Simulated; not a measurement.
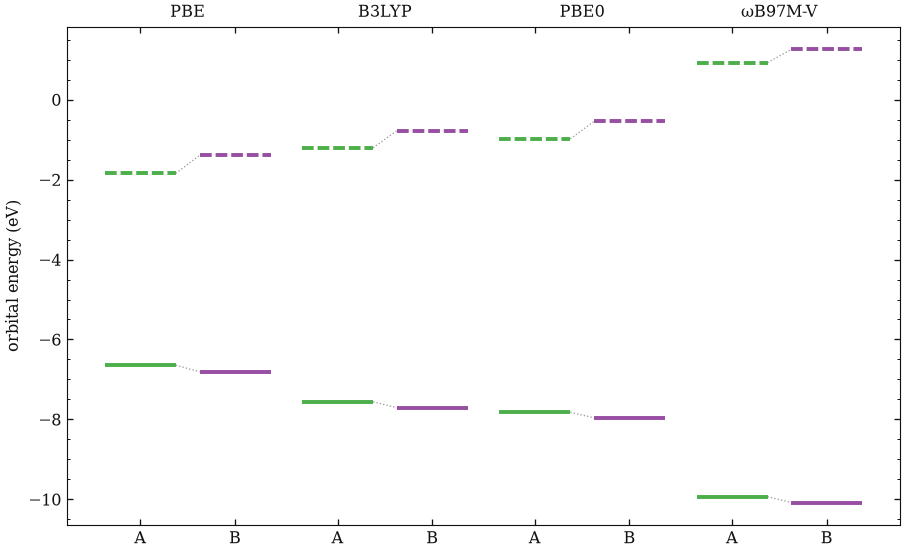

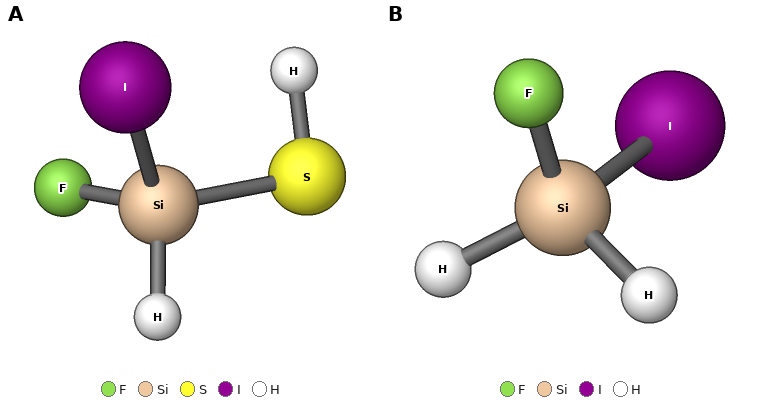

One change: A, SiH₂SIF (SMILES F[Si@@H](S)I), becomes B, SiH₂IF (SMILES F[SiH2]I). SH on Si is replaced by H. HOMO (solid) and LUMO (dashed) computed in def2-TZVPP at PBE0-D4/def2-TZVP geometries, both minima by their frequencies, gas phase. Empty levels above zero depend strongly on the basis.

### What does the change do to HOMO and LUMO?

PBE: the HOMO falls by 0.16 eV, the LUMO rises by 0.45 eV, and the separation goes from 4.80 to 5.41 eV. B3LYP: the HOMO falls by 0.15 eV, the LUMO rises by 0.43 eV, and the separation goes from 6.35 to 6.93 eV. PBE0: the HOMO falls by 0.14 eV, the LUMO rises by 0.44 eV, and the separation goes from 6.84 to 7.41 eV. ωB97M-V: the HOMO falls by 0.15 eV, the LUMO rises by 0.33 eV, and the separation goes from 10.86 to 11.34 eV.

### Do the functionals agree on the effect?

They agree on the direction for both levels; the HOMO shift lies between −0.16 and −0.14 eV and the LUMO shift between 0.33 and 0.45 eV, while the separations themselves differ by up to 6.1 eV between functionals.

Caveats: core potentials past krypton; spin-orbit coupling is left out, and with I it can shift these values.
